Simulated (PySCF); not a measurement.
System: C$_{4}$H$_{11}$BF$_{2}$Si.

```xyz
19

B    -1.0547    0.8280   -1.2746
C    -1.2792    0.0938    0.1513
C    -2.2801   -1.0443    0.0709
F    -2.4603   -1.6400    1.3069
C     0.1029   -0.4214    0.5827
C     1.0931    0.6941    0.3037
F     0.7147    1.2046   -0.9705
Si    2.9450    0.1954    0.2116
H    -1.4879    1.9078   -1.4238
H    -0.9576    0.1357   -2.2190
H    -1.6387    0.7878    0.9186
H    -3.2634   -0.6838   -0.2445
H    -1.9419   -1.8358   -0.6047
H     0.3614   -1.3015   -0.0113
H     0.1345   -0.6970    1.6374
H     0.9150    1.5339    0.9842
H     3.3542   -0.1699    1.5659
H     3.6821    1.3555   -0.2834
H     3.0513   -0.9335   -0.7087
```

Geometry: GFN2-xTB.

These are results of PBE0/pcSseg-1, SCF density, gas phase, non-relativistic (PySCF 2.14.0), not measurements.

**Predict the electron density and electron localisation function between the atoms.**

C–F (1.38 Å): ρ at the midpoint is about 2 e/Å³, with its minimum of 1.6 e/Å³ about 0.5 Å from C; the ELF peaks at about 0.85 between the atoms; a shared but strongly polarised pair.
C–C (1.52 Å): ρ is about 1.7 e/Å³ halfway; the ELF peaks at about 0.95 between the atoms (a shared electron pair).
C–B (1.62 Å): ρ at the midpoint is about 1.3 e/Å³; the ELF peaks at about 1 between the atoms; localised, covalent bonding.

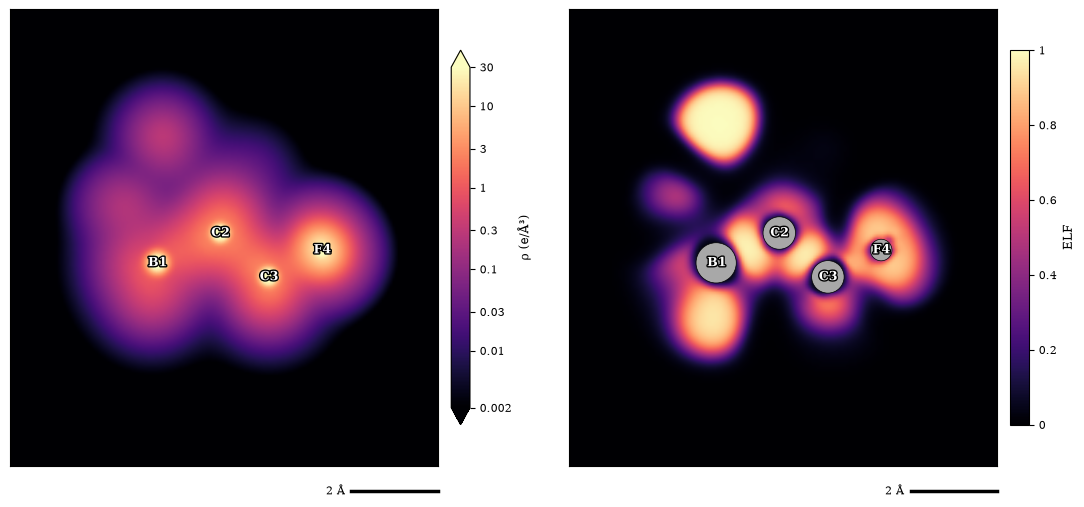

Computed electron density and electron localisation function on the plane of atoms B1, C2 and C3, in this order. Grey discs cover the atomic cores in the ELF map. 

The PBE0/pcSseg-1 NMR shielding run behind this (19 atoms in its input) took 2.4 min of wall time on one thread of AMD EPYC, with a peak memory of 0.87 GiB. The host was shared with other jobs.
